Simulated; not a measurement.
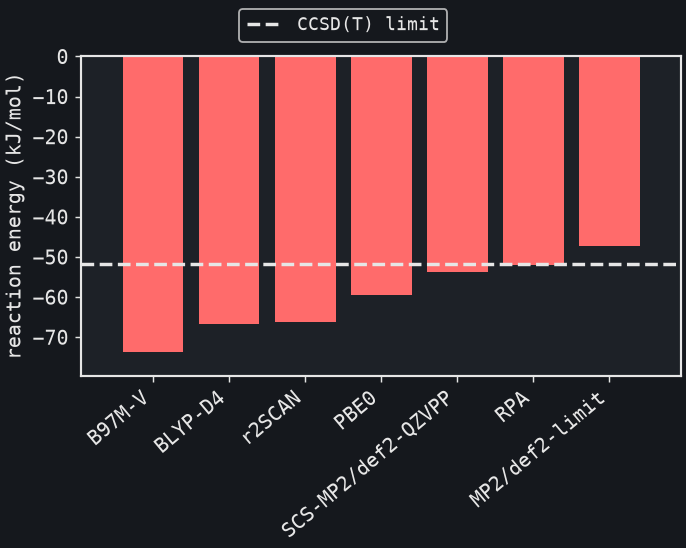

Electronic reaction energy of CH₇InN₂O (C[O][In]([NH2])[NH2]) + HF (F) → CH₅FInNO (C[O][In]([NH2])[F]) + NH₃ (N) (SMILES in brackets) at several levels (functionals in def2-TZVPP unless a basis is named), isolated molecules at PBE0-D4 triple-zeta geometries, minima by their frequencies, no zero-point or thermal terms. The line is frozen-core CCSD(T) at the basis limit (MP2 extrapolated from triple and quadruple zeta, plus CCSD(T) less MP2 in a smaller set). RPA holds a correlation term that converges slowly with the basis, so part of the distance to the limit is basis error. No dispersion term is added to r2SCAN and PBE0. The distance of SCS-MP2/def2-QZVPP to the limit includes basis error. Core potentials past Kr.

> What range do the values span, the line included?

From −73.8 kJ/mol (B97M-V) to −47.4 kJ/mol (MP2/def2-limit).

> Which level comes closest to the line (CCSD(T) limit), and which misses most?

Closest RPA (−51.9 kJ/mol), against −51.7 kJ/mol; farthest B97M-V (−73.8 kJ/mol).

Caveats: outer-core shells are correlated without core-valence functions, which makes the correlated values less sure; spin-orbit coupling is left out, and with In it can shift these values; one conformer of each flexible molecule.
